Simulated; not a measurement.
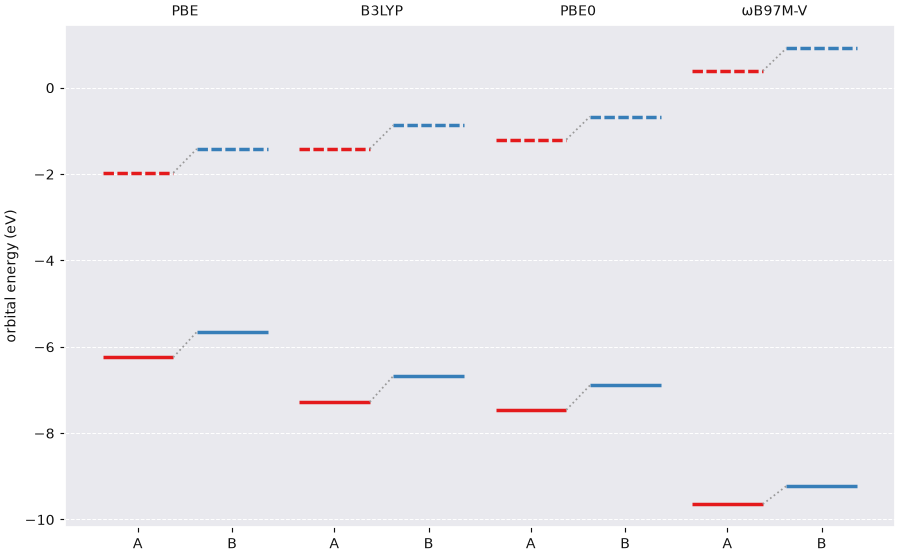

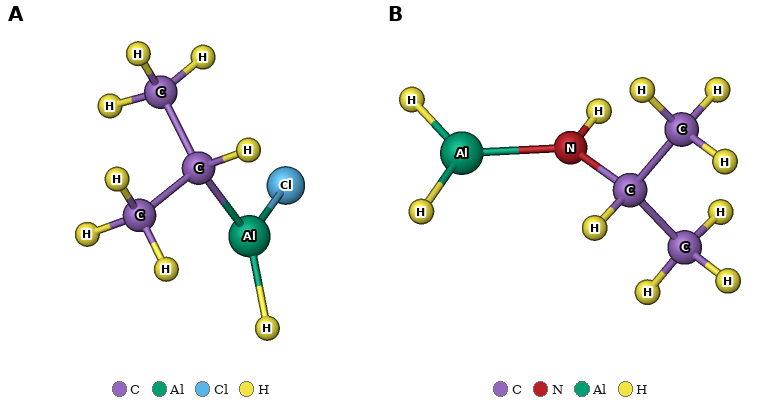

One change: A, C₃H₈AlCl (SMILES C[CH](C)[AlH][Cl]), becomes B, C₃H₁₀AlN (SMILES CC(C)[NH][AlH2]). AlHCl (bound through Al) on C is replaced by AlNH₃ (bound through N). HOMO (solid) and LUMO (dashed) computed in def2-TZVPP at PBE0-D4/def2-TZVP geometries, both minima by their frequencies, gas phase. Empty levels above zero depend strongly on the basis.

Question: What does the change do to HOMO and LUMO?

Answer: PBE: the HOMO rises by 0.59 eV, the LUMO rises by 0.56 eV, and the separation goes from 4.27 to 4.24 eV. B3LYP: the HOMO rises by 0.60 eV, the LUMO rises by 0.54 eV, and the separation goes from 5.87 to 5.80 eV. PBE0: the HOMO rises by 0.57 eV, the LUMO rises by 0.53 eV, and the separation goes from 6.26 to 6.23 eV. ωB97M-V: the HOMO rises by 0.42 eV, the LUMO rises by 0.53 eV, and the separation goes from 10.04 to 10.14 eV.

Question: Do the functionals agree on the effect?

Answer: They agree on the direction for both levels; the HOMO shift lies between 0.42 and 0.60 eV and the LUMO shift between 0.53 and 0.56 eV, while the separations themselves differ by up to 5.9 eV between functionals.

Known limits of this run: one conformer of each flexible molecule.
